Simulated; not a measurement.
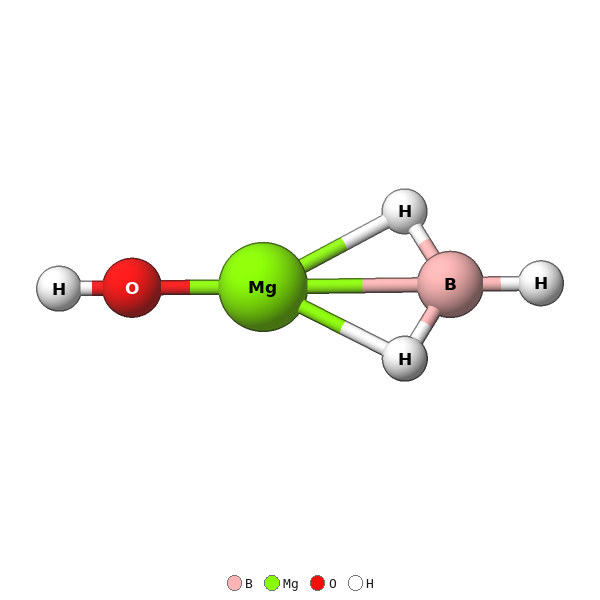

The species has charge +1 and is a spin singlet. Computed geometry: PBE0-D4/def2-TZVP optimisation. No frequency run is at hand to confirm it as a minimum. Level of theory: RKS PBE0-D4/def2-TZVPP.

Computed properties:

The species is BH4MgO(+).
- HOMO energy (Kohn–Sham orbital): −12.58 eV
- LUMO energy (Kohn–Sham orbital): −9.04 eV
- HOMO–LUMO gap: 3.54 eV
- dispersion correction: −4.7 kJ/mol

Cost: the PBE0-D4/def2-TZVPP run behind this (7 atoms in its input) took 1.8 s of wall time on 2 threads of Arm Neoverse V1. The host was shared, so the time is rough. The program was a development build.
